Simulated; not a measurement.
## Geometry relaxation, with input and output: C17H40Si17 (part 2 of 2)

The same run, continued: C17H40Si17 (Si17C17 wurtzite off sphere); RKS PBE-D4/def2-SVP. The geometry: GFN2-xTB start.

Trajectory as extended XYZ (Å, eV, eV/Å), 3 of the 4 frames kept, from step=1 to step=4:
```
74
Properties=species:S:1:pos:R:3:forces:R:3 step=1 energy=-152070.85439
C    -1.1495   -4.2294   -0.2331    0.0410   0.8323   0.5083
Si   -2.7319   -3.3404    0.2935    0.5403  -0.0055  -0.4502
Si   -2.6585   -1.5339   -2.2494    0.3800   0.2190   0.2102
C    -2.6942   -1.5539   -0.3421    0.0544   0.0206   0.2780
Si   -4.2598   -0.6931    0.2940    0.2770   0.4713  -0.4530
C    -4.2353    1.1214   -0.2330    0.7397  -0.3816   0.5064
Si    0.4303   -3.3345    0.3222   -0.4211  -0.0566   0.2398
C     0.4922   -3.3096    2.2241   -0.0549   0.7862  -0.4613
Si    0.4549   -1.5365   -2.2412    0.0890   0.5008   0.0636
C    -1.1047   -0.6364   -2.8427    0.0324   0.0159   0.7403
C     0.4413   -1.5490   -0.3344   -0.0517   0.0786   0.0097
Si   -1.1263   -0.6507    0.3164    0.1191   0.0815  -0.0931
Si    0.4417   -1.5366    2.8981    0.1043  -0.2556  -0.5805
C    -1.0781   -0.6217    2.2351    0.4714   0.2830  -0.3461
Si   -1.1010    1.1644   -2.2422    0.4703  -0.1830   0.0719
C    -1.1178    1.1559   -0.3356    0.0241  -0.0649   0.0158
Si   -2.6691    2.0421    0.3199   -0.2733  -0.3394   0.2600
Si   -1.1088    1.1528    2.8973   -0.1670   0.2316  -0.5708
C    -2.6187    2.0847    2.2228    0.6607  -0.4462  -0.4566
Si    3.5662   -1.5474   -2.2296   -0.3352   0.2002   0.3454
C     2.0224   -0.6434   -2.8421   -0.1081   0.0529   0.6703
C     3.5389   -1.5382   -0.3341   -0.7087   0.4049  -0.2596
Si    1.9920   -0.6407    0.3310    0.1819  -0.0470  -0.0916
C     1.9660   -0.6175    2.2481   -0.6090   0.3718  -0.2513
Si    2.0119    1.1596   -2.2398   -0.4501  -0.2585   0.0650
C     0.4576    2.0737   -2.8411   -0.0101  -0.1225   0.6606
C     2.0080    1.1574   -0.3328   -0.0669  -0.0403  -0.0186
Si    0.4439    2.0447    0.3300    0.0441   0.1793  -0.0857
Si    2.0107    1.1606    2.8985    0.1746   0.0986  -0.6553
C     0.4500    2.0123    2.2467    0.0156  -0.7196  -0.2432
Si    0.4491    3.8625   -2.2292    0.0027  -0.3866   0.3551
C     0.4395    3.8333   -0.3337    0.0010  -0.8127  -0.2619
Si    3.5556    2.0513    0.3042   -0.3693  -0.2143   0.4868
C     3.5422    2.0441    2.2045   -0.6144  -0.3571  -0.3904
H    -1.1546   -5.2437    0.1579    0.0501  -0.7382   0.3680
H    -1.1381   -4.3185   -1.3158   -0.0286  -0.0312  -0.8585
H    -3.9149   -4.0580   -0.2273   -0.4653  -0.1882  -0.2621
H    -2.8668   -3.3891    1.7656    0.0136   0.0909   0.5561
H    -2.6763   -2.8983   -2.8239    0.0212  -0.5457  -0.0732
H    -3.8495   -0.8693   -2.8246   -0.4664   0.2930  -0.0750
H    -5.4734   -1.3575   -0.2272   -0.3935  -0.3065  -0.2611
H    -4.3678   -0.7879    1.7660    0.0822  -0.0315   0.5588
H    -4.3059    1.1737   -1.3158   -0.0466  -0.0086  -0.8582
H    -5.1165    1.6243    0.1573   -0.6094   0.4181   0.3629
H     1.5955   -4.1015   -0.1995    0.3340  -0.0824  -0.1738
H    -0.3373   -3.8839    2.6272   -0.6855  -0.4102   0.2797
H     1.3970   -3.7994    2.5724    0.7445  -0.3132   0.2629
H     0.4648   -2.9134   -2.8168   -0.0299  -0.3469  -0.0272
H    -1.1095   -0.6397   -3.9318   -0.0121  -0.0096  -0.8039
H     0.4359   -1.5618    4.3843   -0.0255   0.0525   0.4076
H    -1.9680   -1.1331    2.5976   -0.6755  -0.3926   0.3114
H    -2.2882    1.8627   -2.8180   -0.3097   0.1477  -0.0233
H    -2.7523    3.4352   -0.2025    0.1014   0.3160  -0.1719
H    -1.1316    1.1638    4.3849    0.0298  -0.0541   0.3846
H    -3.5303    1.6531    2.6271   -0.6939  -0.3844   0.2690
H    -2.5904    3.1132    2.5718    0.1038   0.7928   0.2583
H     3.5851   -2.9336   -2.7389   -0.0471  -0.5377  -0.1900
H     4.7851   -0.8856   -2.7376    0.4465   0.3021  -0.1791
H     2.0312   -0.6466   -3.9315   -0.0376   0.0075  -0.7938
H     3.5610   -2.5576    0.0404   -0.0554  -0.7737   0.2736
H     4.4350   -1.0540    0.0436    0.6356   0.4308   0.2863
H     2.8543   -1.1367    2.6046    0.6534  -0.3936   0.2438
H     3.2111    1.8510   -2.7928    0.3266   0.1872  -0.0331
H     0.4592    2.0833   -3.9303   -0.0106  -0.0361  -0.8027
H     2.0552    1.1864    4.3826   -0.0375  -0.0211   0.4340
H     0.4461    3.0415    2.6028   -0.0160   0.7590   0.2418
H    -0.7398    4.5745   -2.7396   -0.4908   0.2291  -0.1940
H     1.6334    4.5868   -2.7334    0.4881   0.2320  -0.1816
H    -0.4343    4.3598    0.0391   -0.7016   0.3365   0.2719
H     1.3041    4.3691    0.0473    0.6921   0.3350   0.2864
H     4.7949    1.4100   -0.1846    0.3877  -0.3244  -0.2340
H     3.6191    3.4452   -0.1850   -0.0875   0.4965  -0.2342
H     4.4421    1.5633    2.5774    0.6738  -0.4373   0.2776
H     3.5748    3.0642    2.5765   -0.0421   0.8035   0.2779
74
Properties=species:S:1:pos:R:3:forces:R:3 step=3 energy=-152071.26562
C    -1.1315   -4.2423   -0.2417   -0.0022  -0.0097   0.0046
Si   -2.7160   -3.3490    0.2677    0.0167   0.0001  -0.0150
Si   -2.6584   -1.5338   -2.2411    0.0057   0.0034  -0.0132
C    -2.6811   -1.5468   -0.3310   -0.0183  -0.0105   0.0025
Si   -4.2587   -0.6749    0.2677    0.0080   0.0146  -0.0151
C    -4.2390    1.1439   -0.2418   -0.0095   0.0028   0.0043
Si    0.4353   -3.3389    0.3174   -0.0044   0.0016  -0.0023
C     0.5066   -3.3153    2.2196   -0.0113  -0.0139   0.0178
Si    0.4542   -1.5296   -2.2387    0.0003   0.0078   0.0048
C    -1.1075   -0.6390   -2.8517   -0.0148  -0.0090  -0.0293
C     0.4376   -1.5435   -0.3324    0.0029  -0.0150  -0.0064
Si   -1.1211   -0.6467    0.3126    0.0259   0.0149   0.0169
Si    0.4406   -1.5432    2.8795   -0.0018  -0.0073  -0.0105
C    -1.0896   -0.6283    2.2246   -0.0145  -0.0081  -0.0012
Si   -1.0965    1.1589   -2.2390    0.0069  -0.0028   0.0052
C    -1.1171    1.1516   -0.3328   -0.0116   0.0102  -0.0060
Si   -2.6726    2.0485    0.3168   -0.0008  -0.0053  -0.0017
Si   -1.1157    1.1545    2.8792   -0.0067   0.0027  -0.0103
C    -2.6164    2.0990    2.2189   -0.0181  -0.0031   0.0179
Si    3.5685   -1.5488   -2.2163   -0.0321   0.0178   0.0121
C     2.0180   -0.6460   -2.8473    0.0143  -0.0081  -0.0137
C     3.5310   -1.5393   -0.3133    0.0081  -0.0021   0.0095
Si    1.9899   -0.6425    0.3286   -0.0026  -0.0026  -0.0042
C     1.9661   -0.6166    2.2405    0.0247  -0.0113   0.0053
Si    1.9981    1.1523   -2.2386   -0.0097  -0.0058  -0.0080
C     0.4515    2.0700   -2.8476    0.0000   0.0164  -0.0144
C     1.9919    1.1490   -0.3319    0.0205   0.0121   0.0023
Si    0.4398    2.0443    0.3283   -0.0039  -0.0012  -0.0042
Si    2.0177    1.1643    2.8814    0.0118   0.0068  -0.0050
C     0.4501    2.0111    2.2402    0.0034   0.0271   0.0051
Si    0.4472    3.8642   -2.2169   -0.0005  -0.0372   0.0121
C     0.4348    3.8273   -0.3139    0.0020   0.0078   0.0095
Si    3.5446    2.0450    0.3016   -0.0192  -0.0114   0.0133
C     3.5523    2.0495    2.2050    0.0116   0.0064   0.0107
H    -1.1272   -5.2653    0.1936    0.0012   0.0045  -0.0005
H    -1.1206   -4.3591   -1.3470    0.0030   0.0042   0.0112
H    -3.9333   -4.0402   -0.2942   -0.0064  -0.0005   0.0032
H    -2.8413   -3.3777    1.7722   -0.0071  -0.0097   0.0063
H    -2.6818   -2.9464   -2.7742   -0.0059  -0.0031  -0.0009
H    -3.8933   -0.8475   -2.7743   -0.0055  -0.0032  -0.0012
H    -5.4665   -1.3826   -0.2941   -0.0033  -0.0054   0.0033
H    -4.3462   -0.7691    1.7722   -0.0120  -0.0011   0.0064
H    -4.3348    1.2114   -1.3471    0.0052   0.0009   0.0113
H    -5.1225    1.6597    0.1935    0.0047  -0.0013  -0.0007
H     1.6436   -4.0554   -0.2380   -0.0036  -0.0024  -0.0002
H    -0.3358   -3.9079    2.6374    0.0125   0.0014  -0.0082
H     1.4463   -3.7887    2.5768   -0.0051  -0.0016  -0.0025
H     0.4503   -2.9463   -2.7690    0.0017   0.0020   0.0021
H    -1.1095   -0.6404   -3.9657   -0.0067  -0.0039   0.0217
H     0.4233   -1.5445    4.3899   -0.0007   0.0003  -0.0003
H    -1.9959   -1.1511    2.6060    0.0119   0.0069  -0.0057
H    -2.3247    1.8650   -2.7695    0.0024   0.0003   0.0021
H    -2.6883    3.4529   -0.2393   -0.0038  -0.0021  -0.0002
H    -1.1256    1.1407    4.3896   -0.0003  -0.0012  -0.0005
H    -3.5513    1.6673    2.6371    0.0072   0.0097  -0.0085
H    -2.5552    3.1496    2.5758   -0.0039  -0.0033  -0.0028
H     3.5720   -2.9632   -2.7378    0.0111  -0.0082  -0.0045
H     4.8028   -0.8511   -2.7279    0.0121  -0.0033  -0.0003
H     2.0187   -0.6497   -3.9608    0.0047  -0.0026   0.0091
H     3.5327   -2.5807    0.0709    0.0049   0.0019  -0.0022
H     4.4398   -1.0398    0.0828   -0.0057  -0.0034  -0.0010
H     2.8724   -1.1535    2.6018   -0.0112   0.0064  -0.0038
H     3.2326    1.8643   -2.7452   -0.0005  -0.0003   0.0067
H     0.4488    2.0723   -3.9610    0.0002   0.0054   0.0095
H     2.0416    1.1783    4.3917   -0.0031  -0.0017  -0.0036
H     0.4390    3.0645    2.6013   -0.0001  -0.0131  -0.0037
H    -0.7740    4.5767   -2.7400   -0.0015   0.0135  -0.0041
H     1.6706    4.5819   -2.7270    0.0030   0.0123  -0.0007
H    -0.4666    4.3496    0.0694    0.0038   0.0034  -0.0022
H     1.3214    4.3646    0.0831   -0.0053  -0.0029  -0.0012
H     4.7768    1.3578   -0.2304    0.0119   0.0064  -0.0068
H     3.5662    3.4557   -0.2306    0.0116   0.0073  -0.0066
H     4.4665    1.5465    2.5873   -0.0064   0.0084  -0.0068
H     3.5745    3.0927    2.5872    0.0042  -0.0090  -0.0065
74
Properties=species:S:1:pos:R:3:forces:R:3 step=4 energy=-152071.26633
C    -1.1327   -4.2437   -0.2388    0.0001   0.0014   0.0023
Si   -2.7177   -3.3501    0.2662   -0.0034  -0.0030   0.0008
Si   -2.6599   -1.5346   -2.2412   -0.0024  -0.0014  -0.0016
C    -2.6820   -1.5473   -0.3306    0.0027   0.0016   0.0024
Si   -4.2606   -0.6757    0.2661   -0.0044  -0.0016   0.0007
C    -4.2408    1.1437   -0.2392    0.0011  -0.0006   0.0022
Si    0.4341   -3.3396    0.3183   -0.0009  -0.0024   0.0003
C     0.5061   -3.3164    2.2206    0.0033   0.0008   0.0018
Si    0.4538   -1.5297   -2.2393    0.0023  -0.0036   0.0004
C    -1.1092   -0.6401   -2.8524    0.0004   0.0001  -0.0015
C     0.4379   -1.5445   -0.3330    0.0002  -0.0001  -0.0021
Si   -1.1201   -0.6461    0.3124   -0.0012  -0.0008   0.0032
Si    0.4411   -1.5433    2.8786   -0.0032  -0.0004   0.0018
C    -1.0890   -0.6279    2.2236    0.0026   0.0015  -0.0013
Si   -1.0968    1.1585   -2.2396   -0.0020   0.0038   0.0005
C    -1.1178    1.1523   -0.3333    0.0000   0.0002  -0.0021
Si   -2.6738    2.0478    0.3176   -0.0027   0.0004   0.0005
Si   -1.1155    1.1551    2.8783   -0.0022  -0.0028   0.0018
C    -2.6177    2.0989    2.2199    0.0022   0.0021   0.0019
Si    3.5694   -1.5471   -2.2143    0.0032   0.0001  -0.0008
C     2.0189   -0.6470   -2.8477   -0.0019  -0.0010  -0.0001
C     3.5319   -1.5392   -0.3118   -0.0001  -0.0006   0.0048
Si    1.9902   -0.6428    0.3282    0.0013  -0.0017  -0.0003
C     1.9673   -0.6168    2.2399    0.0018   0.0004   0.0014
Si    1.9973    1.1519   -2.2399    0.0056   0.0034  -0.0032
C     0.4511    2.0712   -2.8480   -0.0016  -0.0012  -0.0001
C     1.9929    1.1496   -0.3327   -0.0026  -0.0015  -0.0012
Si    0.4398    2.0447    0.3279   -0.0006   0.0021  -0.0004
Si    2.0194    1.1653    2.8794    0.0011   0.0007   0.0028
C     0.4508    2.0122    2.2395    0.0012   0.0012   0.0015
Si    0.4488    3.8641   -2.2149    0.0014   0.0027  -0.0005
C     0.4355    3.8280   -0.3124   -0.0006   0.0002   0.0047
Si    3.5455    2.0454    0.2999    0.0053   0.0031  -0.0059
C     3.5544    2.0507    2.2029   -0.0022  -0.0011   0.0055
H    -1.1283   -5.2654    0.1993    0.0008  -0.0012  -0.0011
H    -1.1203   -4.3624   -1.3434    0.0022  -0.0016  -0.0022
H    -3.9352   -4.0392   -0.2989    0.0017   0.0001   0.0012
H    -2.8487   -3.3841    1.7706   -0.0022  -0.0008   0.0006
H    -2.6852   -2.9476   -2.7739   -0.0004   0.0005   0.0000
H    -3.8958   -0.8494   -2.7741    0.0002  -0.0005   0.0000
H    -5.4666   -1.3847   -0.2990    0.0009   0.0015   0.0013
H    -4.3556   -0.7719    1.7705   -0.0018  -0.0014   0.0005
H    -4.3372    1.2136   -1.3439   -0.0002   0.0028  -0.0024
H    -5.1230    1.6590    0.1987   -0.0006   0.0013  -0.0010
H     1.6407   -4.0582   -0.2379    0.0005  -0.0001  -0.0005
H    -0.3352   -3.9100    2.6379   -0.0019   0.0004  -0.0012
H     1.4459   -3.7901    2.5768   -0.0005   0.0006  -0.0016
H     0.4508   -2.9466   -2.7689   -0.0002   0.0015   0.0005
H    -1.1131   -0.6425   -3.9655   -0.0011  -0.0006  -0.0028
H     0.4234   -1.5434    4.3891   -0.0003   0.0003  -0.0003
H    -1.9951   -1.1505    2.6042   -0.0021  -0.0013   0.0012
H    -2.3247    1.8653   -2.7694    0.0012  -0.0010   0.0004
H    -2.6919    3.4518   -0.2390    0.0002   0.0003  -0.0004
H    -1.1246    1.1401    4.3887    0.0002  -0.0004  -0.0003
H    -3.5528    1.6680    2.6374   -0.0004  -0.0017  -0.0013
H    -2.5572    3.1497    2.5760    0.0001  -0.0004  -0.0016
H     3.5812   -2.9616   -2.7376   -0.0006   0.0019  -0.0001
H     4.8049   -0.8482   -2.7233   -0.0001   0.0002   0.0006
H     2.0220   -0.6524   -3.9608    0.0012  -0.0003  -0.0016
H     3.5352   -2.5807    0.0720   -0.0001   0.0000  -0.0008
H     4.4399   -1.0388    0.0844   -0.0006   0.0004   0.0000
H     2.8731   -1.1534    2.6014    0.0006   0.0000  -0.0014
H     3.2326    1.8643   -2.7444   -0.0033  -0.0020   0.0014
H     0.4481    2.0764   -3.9611    0.0004   0.0012  -0.0016
H     2.0425    1.1787    4.3896    0.0003   0.0002  -0.0006
H     0.4397    3.0651    2.6009    0.0003   0.0007  -0.0014
H    -0.7688    4.5833   -2.7393    0.0013  -0.0014   0.0000
H     1.6733    4.5827   -2.7229    0.0000  -0.0003   0.0004
H    -0.4650    4.3518    0.0707    0.0000   0.0000  -0.0009
H     1.3226    4.3640    0.0844    0.0002  -0.0007   0.0000
H     4.7795    1.3611   -0.2338   -0.0011   0.0010   0.0001
H     3.5706    3.4563   -0.2339    0.0005  -0.0014   0.0001
H     4.4689    1.5484    2.5843    0.0004  -0.0001  -0.0016
H     3.5773    3.0938    2.5842    0.0002   0.0002  -0.0017
```

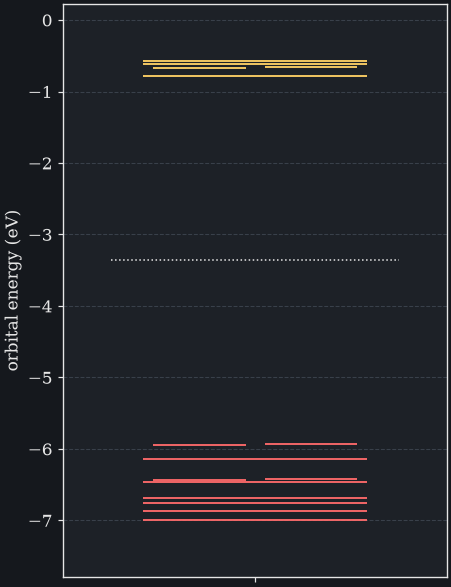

Fig. 1: Orbital energies near the frontier; the dotted line parts filled from empty levels, and levels within 0.02 eV of each other stand side by side. Highest filled −5.94 eV, lowest empty −0.79 eV, 5.15 eV apart.

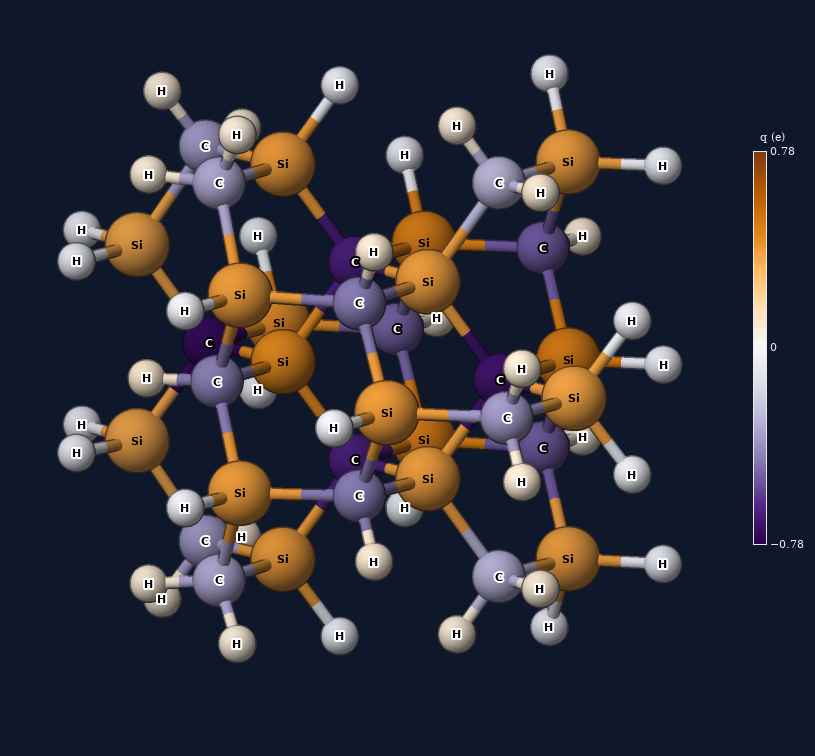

Fig. 2: Mulliken charges, as the colour of each atom (ball-and-stick view, seen at a tilt). By element: C −0.74 to −0.28, Si +0.37 to +0.50 and H −0.05 to +0.11 e.

Results in brief:

- outcome: converged
- total energy: −152071.2664 eV
- mean-field energy: −152065.3115 eV
- dispersion energy: −5.9549 eV
- HOMO: −5.94 eV
- LUMO: −0.79 eV
- largest force (length of the vector) at the end: 0.009 eV/Å
- dipole moment: 0.32 D
- wall time: 25 s (CPU time 48 s)
- peak memory: 1.3 GiB

Hardware used: one NVIDIA H100 GPU, with 4 threads of AMD EPYC 7R13. The host and GPU were shared, and the program was a development build.
